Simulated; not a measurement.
# Relaxation around Cl on the As site in BAs

Cl on the As site in BAs, a crystal with space group F4̄3m: charge state +2, in a supercell of 54 atoms. The atoms were relaxed with r²SCAN.

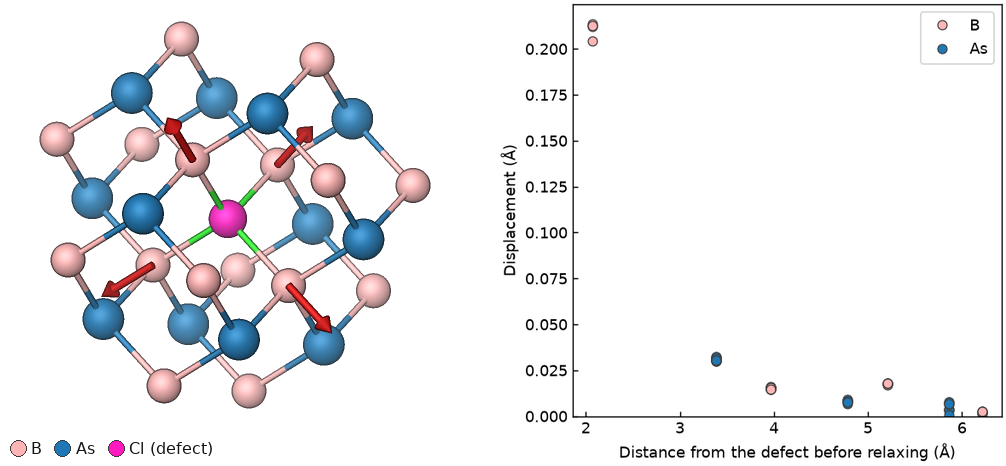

Left: the surroundings of the defect before relaxing, with arrows 7 times as long as the displacements. Right: how far each other atom moves.

The nearest neighbours of the Cl atom are four B. Their distance from it grows from 2.07 to 2.28 Å on average. The largest displacement of another atom is 0.21 Å; beyond 5.1 Å, half the shortest distance between a defect and its periodic image, no atom moves by more than 0.02 Å.

Measured cost: 6.1 min on 4 threads of Arm Neoverse V1, shared host (relaxation of atoms, r2SCAN, B27As26Cl, 54 atoms, charge +2, k-mesh 2×2×2, cutoff 500 eV).
